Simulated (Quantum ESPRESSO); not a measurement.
Projected density-of-states run, with input and output: CrN (part 1 of 2)

- system: CrN (Pm-3m, 2 atoms in the cell)
- method: Kohn-Sham DFT of a periodic cell, PBE, DFT+U, GBRV 1.5 PBE (Quantum ESPRESSO 7.5)

The structure was built on a prototype by a generator; it need not be a known phase.

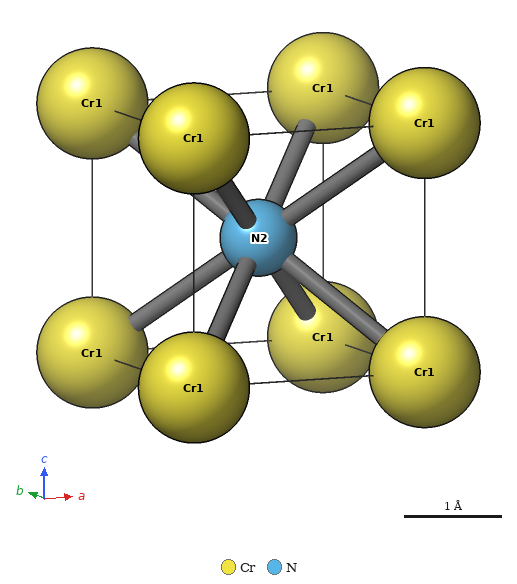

*The structure as given in the input (ball-and-stick view of the cell of the calculation, seen slightly off an axis; atoms are numbered from 1 in the order of the input).*

Near neighbours in the crystal (not all of them lie inside the picture): Cr has 8 N at 2.26 Å; N has 8 Cr at 2.26 Å.

**Input**
```
&CONTROL
  calculation = 'scf'
  prefix = 'pwscf'
  outdir = './tmp'
  pseudo_dir = './pseudo'
  tprnfor = .true.
  disk_io = 'low'
/
&SYSTEM
  ibrav = 0
  nat = 2
  ntyp = 2
  ecutwfc = 45
  ecutrho = 360
  nbnd = 19
  occupations = 'smearing'
  smearing = 'gaussian'
  degauss = 0.00367493
  nspin = 2
  starting_magnetization(1) = 0.2143
  starting_magnetization(2) = 0
  tot_magnetization = 3
  nosym = .true.
/
&ELECTRONS
  conv_thr = 8d-08
  electron_maxstep = 120
  mixing_beta = 0.3
  mixing_ndim = 12
  startingpot = 'file'
/
ATOMIC_SPECIES
Cr    51.9961 cr_pbe_v1.5.uspp.F.UPF
N     14.0070 n_pbe_v1.2.uspp.F.UPF
CELL_PARAMETERS angstrom
   2.6064777300    0.0000000000    0.0000000000
   0.0000000000    2.6064777300    0.0000000000
   0.0000000000    0.0000000000    2.6064777300
ATOMIC_POSITIONS crystal
Cr     0.0000000000    0.0000000000    0.0000000000
N      0.5000000000    0.5000000000    0.5000000000
K_POINTS automatic
6 6 6 0 0 0
HUBBARD {ortho-atomic}
U Cr-3d 2.0
```

**File pp_density.in**
```
&INPUTPP
  prefix = 'pwscf'
  outdir = './tmp'
  filplot = 'density.dat'
  plot_num = 0
/
&PLOT
  nfile = 1
  filepp(1) = 'density.dat'
  iflag = 3
  output_format = 6
  fileout = 'density.cube'
/
```

**File pp_potential.in**
```
&INPUTPP
  prefix = 'pwscf'
  outdir = './tmp'
  filplot = 'potential.dat'
  plot_num = 11
/
&PLOT
  nfile = 1
  filepp(1) = 'potential.dat'
  iflag = 3
  output_format = 6
  fileout = 'potential.cube'
/
```

**File pp_spin.in**
```
&INPUTPP
  prefix = 'pwscf'
  outdir = './tmp'
  filplot = 'spin.dat'
  plot_num = 6
/
&PLOT
  nfile = 1
  filepp(1) = 'spin.dat'
  iflag = 3
  output_format = 6
  fileout = 'spin.cube'
/
```

**File nscf.in**
```
&CONTROL
  calculation = 'nscf'
  prefix = 'pwscf'
  outdir = './tmp'
  pseudo_dir = './pseudo'
  disk_io = 'low'
/
&SYSTEM
  ibrav = 0
  nat = 2
  ntyp = 2
  ecutwfc = 45
  ecutrho = 360
  nbnd = 19
  occupations = 'tetrahedra_opt'
  nspin = 2
  starting_magnetization(1) = 0.2143
  starting_magnetization(2) = 0
  nosym = .true.
/
&ELECTRONS
  conv_thr = 1d-08
  electron_maxstep = 120
  mixing_beta = 0.3
  mixing_ndim = 12
  startingpot = 'file'
/
ATOMIC_SPECIES
Cr    51.9961 cr_pbe_v1.5.uspp.F.UPF
N     14.0070 n_pbe_v1.2.uspp.F.UPF
CELL_PARAMETERS angstrom
   2.6064777300    0.0000000000    0.0000000000
   0.0000000000    2.6064777300    0.0000000000
   0.0000000000    0.0000000000    2.6064777300
ATOMIC_POSITIONS crystal
Cr     0.0000000000    0.0000000000    0.0000000000
N      0.5000000000    0.5000000000    0.5000000000
K_POINTS automatic
9 9 9 0 0 0
HUBBARD {ortho-atomic}
U Cr-3d 2.0
```

**File start.in**
```
&CONTROL
  calculation = 'scf'
  prefix = 'pwscf'
  outdir = './tmp'
  pseudo_dir = './pseudo'
  disk_io = 'nowf'
/
&SYSTEM
  ibrav = 0
  nat = 2
  ntyp = 2
  ecutwfc = 45
  ecutrho = 360
  nbnd = 19
  occupations = 'smearing'
  smearing = 'gaussian'
  degauss = 0.00367493
  nspin = 2
  starting_magnetization(1) = 0.2143
  starting_magnetization(2) = 0
  tot_magnetization = 3
  nosym = .true.
/
&ELECTRONS
  conv_thr = 8d-08
  electron_maxstep = 1
  mixing_beta = 0.3
  mixing_ndim = 12
  scf_must_converge = .false.
/
ATOMIC_SPECIES
Cr    51.9961 cr_pbe_v1.5.uspp.F.UPF
N     14.0070 n_pbe_v1.2.uspp.F.UPF
CELL_PARAMETERS angstrom
   2.6064777300    0.0000000000    0.0000000000
   0.0000000000    2.6064777300    0.0000000000
   0.0000000000    0.0000000000    2.6064777300
ATOMIC_POSITIONS crystal
Cr     0.0000000000    0.0000000000    0.0000000000
N      0.5000000000    0.5000000000    0.5000000000
K_POINTS automatic
6 6 6 0 0 0
HUBBARD {ortho-atomic}
U Cr-3d 2.0
```

Launch command:
```bash
OMP_NUM_THREADS=1 pw.x -in start.in > start.out
cp occup.txt tmp/pwscf.save/occup.txt
OMP_NUM_THREADS=1 pw.x -in pw.in > pw.out
OMP_NUM_THREADS=1 pp.x -in pp_density.in > pp_density.out
OMP_NUM_THREADS=1 pp.x -in pp_potential.in > pp_potential.out
OMP_NUM_THREADS=1 pp.x -in pp_spin.in > pp_spin.out
OMP_NUM_THREADS=1 pw.x -in nscf.in > nscf.out
```

**Log**
```
This program is part of the open-source Quantum ESPRESSO suite
     for quantum simulation of materials; please cite
         "P. Giannozzi et al., J. Phys.:Condens. Matter 21 395502 (2009);
         "P. Giannozzi et al., J. Phys.:Condens. Matter 29 465901 (2017);
         "P. Giannozzi et al., J. Chem. Phys. 152 154105 (2020);
          URL
     in publications or presentations arising from this work. More details at

     G-vector sticks info
     --------------------
     sticks:   dense  smooth     PW     G-vecs:    dense   smooth      PW
     Sum         697     349    121                13805     4945     949

     Using Slab Decomposition

     bravais-lattice index     =            0
     lattice parameter (alat)  =       4.9255  a.u.
     unit-cell volume          =     119.4975 (a.u.)^3
     number of atoms/cell      =            2
     number of atomic types    =            2
     number of electrons       =        19.00 (up:  11.00, down:   8.00)
     number of Kohn-Sham states=           19
     kinetic-energy cutoff     =      45.0000  Ry
     charge density cutoff     =     360.0000  Ry
     scf convergence threshold =      8.0E-08
     mixing beta               =       0.3000
     number of iterations used =           12  plain     mixing
     Exchange-correlation= SLA  PW   PBE  PBE
                           (   1   4   3   4   0   0   0)
     Hubbard projectors: ortho-atomic
     Hubbard parameters of DFT+U (Dudarev formulation) in eV:
     U(Cr-3d) =  2.0000

     Internal variables: lda_plus_u =T, lda_plus_u_kind = 0

     Internal variables: orbital_resolved =F, hub_pot_fix =F, apply_U = F

     celldm(1)=   4.925529  celldm(2)=   0.000000  celldm(3)=   0.000000
     celldm(4)=   0.000000  celldm(5)=   0.000000  celldm(6)=   0.000000

     crystal axes: (cart. coord. in units of alat)
               a(1) = (   1.000000   0.000000   0.000000 )
               a(2) = (   0.000000   1.000000   0.000000 )
               a(3) = (   0.000000   0.000000   1.000000 )

     reciprocal axes: (cart. coord. in units 2 pi/alat)
               b(1) = (  1.000000  0.000000  0.000000 )
               b(2) = (  0.000000  1.000000  0.000000 )
               b(3) = (  0.000000  0.000000  1.000000 )

     PseudoPot. # 1 for Cr read from file:
     cr_pbe_v1.5.uspp.F.UPF
     Pseudo is Ultrasoft + core correction, Zval = 14.0
     Generated by new atomic code, or converted to UPF format
     Using radial grid of  857 points,  6 beta functions with:
                l(1) =   0
                l(2) =   0
                l(3) =   1
                l(4) =   1
                l(5) =   2
                l(6) =   2
     Q(r) pseudized with  8 coefficients,  rinner =    0.950   0.950   0.950
                                                       0.950   0.950

     PseudoPot. # 2 for N  read from file:
     n_pbe_v1.2.uspp.F.UPF
     Pseudo is Ultrasoft + core correction, Zval =  5.0
     Generated by new atomic code, or converted to UPF format
     Using radial grid of  729 points,  4 beta functions with:
                l(1) =   0
                l(2) =   0
                l(3) =   1
                l(4) =   1
     Q(r) pseudized with  8 coefficients,  rinner =    0.900   0.900   0.900

     atomic species   valence    mass     pseudopotential
     Cr               14.00    51.99610     Cr( 1.00)
     N                 5.00    14.00700     N ( 1.00)

     Starting magnetic structure
     atomic species   magnetization
     Cr              0.214
     N               0.000

     No symmetry found

   Cartesian axes

     site n.     atom                  positions (alat units)
         1        Cr     tau(   1) = (   0.0000000   0.0000000   0.0000000  )
         2        N      tau(   2) = (   0.5000000   0.5000000   0.5000000  )

     number of k points=   112  Gaussian smearing, width (Ry)=  0.0037

     Number of k-points >= 100: set verbosity='high' to print them.

     Dense  grid:    13805 G-vectors     FFT dimensions: (  30,  30,  30)

     Smooth grid:     4945 G-vectors     FFT dimensions: (  24,  24,  24)

     Check: negative core charge=   -0.000010
     Generating pointlists ...
     new r_m :   0.3572 (alat units)  1.7596 (a.u.) for type    1
     new r_m :   0.3572 (alat units)  1.7596 (a.u.) for type    2

     The initial density is read from file :
     ./tmp/pwscf.save/charge-density

     negative rho (up, down):  3.413E-04 5.215E-03

     STARTING HUBBARD OCCUPATIONS:

     =================== HUBBARD OCCUPATIONS ===================
     ------------------------ ATOM    1 ------------------------
     Tr[ns(  1)] (up, down, total) =   2.99990  0.00000  2.99990
     Atomic magnetic moment for atom   1 =   2.99990
     SPIN  1
     eigenvalues:
      -0.000 -0.000  1.000  1.000  1.000
     eigenvectors (columns):
       0.387  0.534  0.580 -0.478  0.008
      -0.350  0.439 -0.205 -0.054 -0.800
       0.453  0.145 -0.773 -0.407  0.107
      -0.454 -0.432  0.061 -0.777 -0.002
       0.563 -0.561  0.145 -0.004 -0.590
     occupation matrix ns (before diag.):
       0.565 -0.099 -0.253  0.407  0.081
      -0.099  0.685  0.095  0.031  0.443
      -0.253  0.095  0.774  0.268 -0.173
       0.407  0.031  0.268  0.607  0.013
       0.081  0.443 -0.173  0.013  0.369
     SPIN  2
     eigenvalues:
       0.000  0.000  0.000  0.000  0.000
     eigenvectors (columns):
       1.000  0.000  0.000  0.000  0.000
       0.000  1.000  0.000  0.000  0.000
       0.000  0.000  1.000  0.000  0.000
       0.000  0.000  0.000  1.000  0.000
       0.000  0.000  0.000  0.000  1.000
     occupation matrix ns (before diag.):
       0.000  0.000  0.000  0.000  0.000
       0.000  0.000  0.000  0.000  0.000
       0.000  0.000  0.000  0.000  0.000
       0.000  0.000  0.000  0.000  0.000
       0.000  0.000  0.000  0.000  0.000

     Number of occupied Hubbard levels =    2.9999

     Atomic wfc used for Hubbard projectors are orthogonalized

     Starting wfcs are   14 randomized atomic wfcs +    5 random wfcs

     Self-consistent Calculation

     iteration #  1     ecut=    45.00 Ry     beta= 0.30
     Davidson diagonalization with overlap
     ethr =  1.00E-05,  avg # of iterations = 10.2

     =================== HUBBARD OCCUPATIONS ===================
     ------------------------ ATOM    1 ------------------------
     Tr[ns(  1)] (up, down, total) =   4.91523  3.73292  8.64815
     Atomic magnetic moment for atom   1 =   1.18231
     SPIN  1
     eigenvalues:
       0.980  0.981  0.982  0.986  0.987
     eigenvectors (columns):
      -0.014 -0.106 -0.000 -0.717  0.689
      -0.554 -0.240 -0.796  0.036 -0.011
       0.248 -0.951  0.120  0.140  0.005
      -0.014  0.100  0.000  0.681  0.725
       0.794  0.130 -0.593 -0.019  0.016
     occupation matrix ns (before diag.):
       0.986 -0.000 -0.000  0.001  0.000
      -0.000  0.981  0.000  0.000  0.001
      -0.000  0.000  0.981  0.000 -0.000
       0.001  0.000  0.000  0.986  0.000
       0.000  0.001 -0.000  0.000  0.981
     SPIN  2
     eigenvalues:
       0.681  0.681  0.790  0.790  0.790
     eigenvectors (columns):
       0.485  0.875 -0.000  0.000 -0.000
       0.000  0.000  0.424 -0.483  0.766
       0.000 -0.000 -0.519 -0.823 -0.232
       0.875 -0.485 -0.000  0.001 -0.000
      -0.000 -0.000 -0.743  0.299  0.599
     occupation matrix ns (before diag.):
       0.681 -0.000  0.000 -0.000  0.000
      -0.000  0.790 -0.000 -0.000  0.000
       0.000 -0.000  0.790 -0.000 -0.000
      -0.000 -0.000 -0.000  0.681  0.000
       0.000  0.000 -0.000  0.000  0.790

     Number of occupied Hubbard levels =    8.6481

     negative rho (up, down):  0.000E+00 7.826E-04

     total energy              =    -186.89676839 Ry
     estimated scf accuracy    <      31.40340392 Ry

     total magnetization       =     3.00 Bohr mag/cell
     absolute magnetization    =     3.00 Bohr mag/cell

     iteration #  2     ecut=    45.00 Ry     beta= 0.30
     Davidson diagonalization with overlap
     ethr =  1.00E-02,  avg # of iterations =  2.2

     negative rho (up, down):  0.000E+00 9.794E-04

     total energy              =    -194.92652009 Ry
     estimated scf accuracy    <       6.25458178 Ry

     total magnetization       =     3.00 Bohr mag/cell
     absolute magnetization    =     3.00 Bohr mag/cell

     iteration #  3     ecut=    45.00 Ry     beta= 0.30
     Davidson diagonalization with overlap
     ethr =  1.00E-02,  avg # of iterations =  1.5

     negative rho (up, down):  0.000E+00 1.084E-03

     total energy              =    -195.40072166 Ry
     estimated scf accuracy    <       0.52380813 Ry

     total magnetization       =     3.00 Bohr mag/cell
     absolute magnetization    =     3.11 Bohr mag/cell
```

Timing: the Quantum ESPRESSO run behind this (2 atoms in its input) lasted 2.3 min of wall time on one thread of Arm Neoverse V1. The host was shared, so the time is rough.
